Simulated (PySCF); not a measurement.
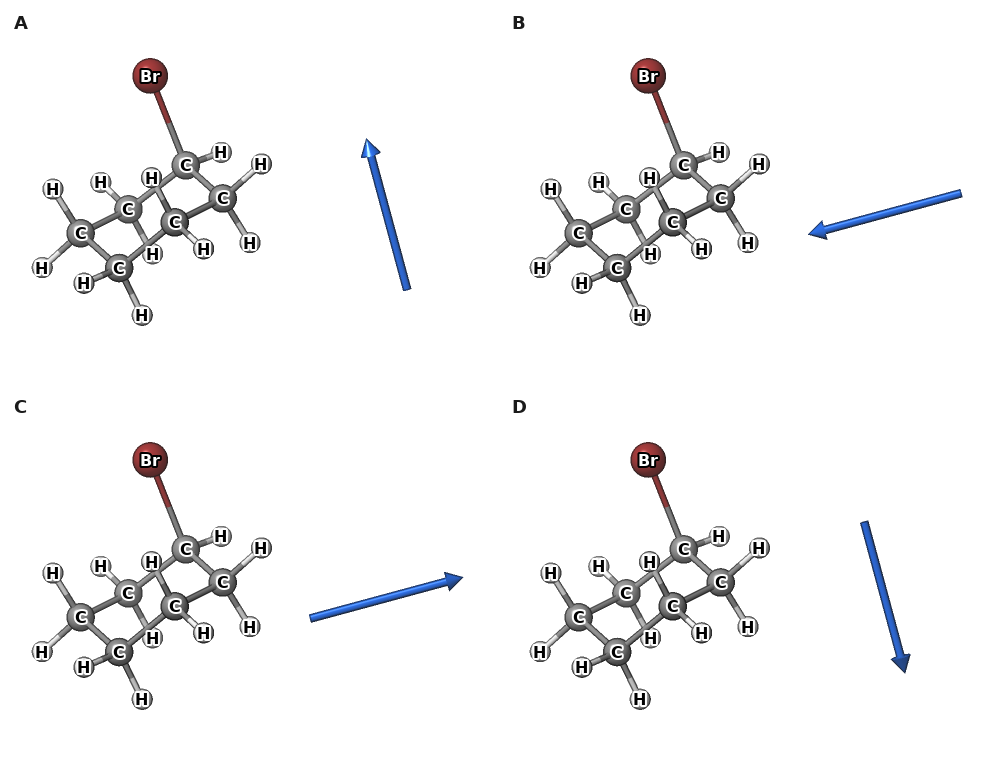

The same molecule four times, each with an arrow. The computed structure is the end point of a PBE0-D3(BJ)/def2-SVP optimisation. No frequency run is at hand to confirm it as a minimum. Method: ωB97X-D/pcSseg-1, gas phase (PySCF 2.14.0).

> Which arrow points along the dipole moment, from the negative to the positive end?

D. The dipole moment is 2.23 D.

The wB97X-D/pcSseg-1 NMR shielding run behind this (18 atoms in its input) needed 34 s (wall time) on one thread (processor not recorded).
